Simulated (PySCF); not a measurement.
The calculation's input:

```
{"job": {"kind": "nmr", "xc": "PBE0", "basis": "aug-pcSseg-1"}, "charge": -1, "multiplicity": 1}
As     1.758459     0.706650    -1.708311
Al     0.739029    -1.559714     2.361381
As    -1.933259    -0.734393    -1.452379
Al    -0.216120     0.570148    -0.146820
O      0.263056    -0.430566     1.230338
H      2.453479     1.820410    -0.917343
H      1.086918     1.727888    -2.630260
H      1.684183    -2.801111     2.001646
H      0.278817    -1.440281     3.893145
H     -2.229360     0.426052    -2.405117
H     -3.099034    -0.337837    -0.540384
H     -0.747701     2.025183     0.331102
```

Launched as:

```sh
OMP_NUM_THREADS=1 python cluster_run.py task.json out
```

Geometry: PBE0-D3(BJ)/def2-SVP.

All numbers below come from PySCF, PBE0/aug-pcSseg-1, SCF density, gas phase, non-relativistic.

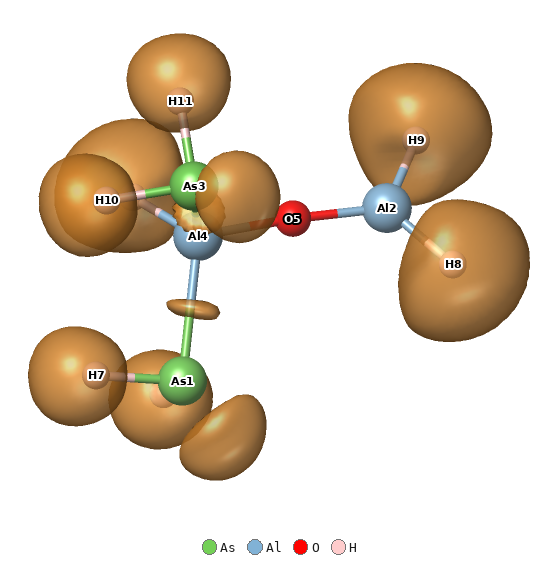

Al₂As₂H₇O (charge −1). Isosurface of the ELF at 0.9 (orange), seen at a tilt. Only the valence region is drawn (cores and ρ < 0.01 e/Å³ removed).

**Where are the electrons localised?**

At this value the surface marks out two regions between bonded Al–As atoms (shared pairs), seven regions around hydrogen nuclei and two lobes on As, pointing away from the bonds (lone pairs). Profiles from the grid: Al–O (1.67 Å): the ELF peaks at about 0.85 in the valence shell of O, 0.6 Å from its nucleus, and is about 0.45 at the midpoint. Al–As (2.52 Å): the ELF peaks at about 0.95 between the atoms; localised, covalent bonding.

The PBE0/aug-pcSseg-1 NMR shielding run behind this (12 atoms in its input) took 63 s on one thread of Arm Neoverse V1, with a peak memory of 1.2 GiB. The host was shared with other jobs.
